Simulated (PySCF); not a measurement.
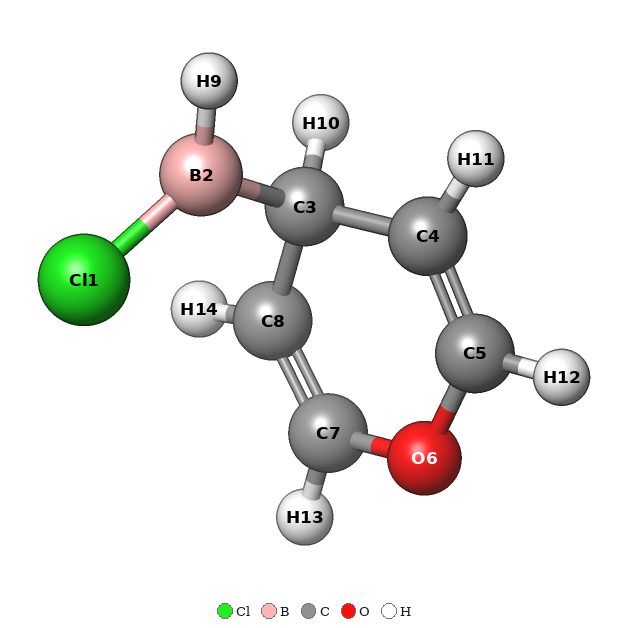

The computed structure is the end point of a GFN2-xTB optimisation. No frequency run is at hand to confirm it as a minimum. Method: B3LYP/pcJ-1 indirect spin-spin coupling, non-relativistic, gas phase (PySCF 2.14.0). Isotopes: 11B, 13C, 1H, 17O.

Give the spin–spin coupling constants of these pairs, with the number of bonds between them: B2/H9, B2/C3, B2/C4, B2/H10, B2/C8, B2/H11, B2/H14, B2/C5, B2/C7.

| pair | bonds apart | J (Hz) |
| --- | --- | --- |
| B2, H9 | 1 | 160.8 |
| B2, C3 | 1 | 56.7 |
| B2, C4 | 2 | −3.0 |
| B2, H10 | 2 | −4.5 |
| B2, C8 | 2 | −3.9 |
| B2, H11 | 3 | 1.6 |
| B2, H14 | 3 | 1.5 |
| B2, C5 | 3 | 2.5 |
| B2, C7 | 3 | 2.4 |

The geometry is semi-empirical. Around B such bond lengths and angles can be off by a tenth of an ångström or more and by several degrees, and values that hang on the shape move with them.

Cost: the B3LYP/pcJ-1 indirect spin-spin coupling run behind this (14 atoms in its input) needed 2.9 min of wall time on one thread of Intel Xeon at 2.5 GHz, with a peak memory of 1.1 GiB. The host was shared with other jobs.
